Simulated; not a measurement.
## How methods differ on GaSiH3F2 (SMILES [F][Ga]([F])[SiH3])

GaSiH3F2: 7 atoms, total charge 0, spin state singlet. As SMILES, `[F][Ga]([F])[SiH3]`. Geometry: optimised at B3LYP/def2-SVP.

```xyz
7

F     0.3434   -1.7279    2.0531
Ga    0.7535   -0.8791    0.5692
F     2.3171   -1.4175   -0.0267
Si   -0.6395    0.7657   -0.4894
H     0.1891    1.6022   -1.3995
H    -1.2749    1.6090    0.5602
H    -1.6886    0.0477   -1.2670
```

Each level gives the dissociation energy of the Si4–Ga2 bond into doublet SiH3 and doublet GaF2 (shapes relaxed at B3LYP/def2-SVP, no zero-point term) (eV). The values are calculated.

```
           level                    kind  program  value (eV)  less CCSD(T)/def2-SVP  CPU time (all runs)
     HF/def2-SVP            Hartree–Fock  unnamed        2.36                  -0.71                2.1 s
    PBE/def2-SVP                     GGA  unnamed        3.07                   0.00                  4 s
 r2SCAN/def2-SVP                meta-GGA  unnamed        3.03                  -0.04                 10 s
  B3LYP/def2-SVP           global hybrid  unnamed        3.02                  -0.05                5.9 s
wB97M-V/def2-SVP  range-separated hybrid  unnamed        3.28                  +0.21                 27 s
    MP2/def2-SVP     perturbation theory  unnamed        3.05                  -0.02                2.5 s
CCSD(T)/def2-SVP   coupled cluster or CI  unnamed        3.07                   0.00                 15 s
```

CCSD(T)/def2-SVP is the highest level here, not the true value. All-electron rows without a relativistic Hamiltonian named are non-relativistic. The values span 2.36 to 3.28 eV. Hartree–Fock misses the correlation of the electron pair that is broken and comes out low. Measured bond enthalpies also hold zero-point and thermal terms, a few tenths of an eV less. In the correlated wave-function rows the outer d shell of Ga is correlated, in sets not made for it. Times are those of the runs behind each value, whatever else they computed, on shared processors: orders of magnitude only.

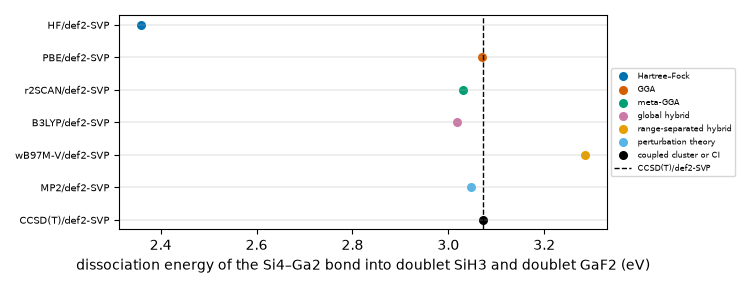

The values of the table, level by level.

Cost: 21 timed runs behind this (inputs of 3 to 7 atoms) took 0.12 to 15 s of wall time each (median 1.7 s), on one thread of Arm Neoverse V1. Launch command of the longest: `dft run job.yaml --threads 1 --pin off --max-ram 3480MiB --events-out events.jsonl --progress --plain --runs-dir runs`. The hosts were shared, so the times are rough. The program was a development build.
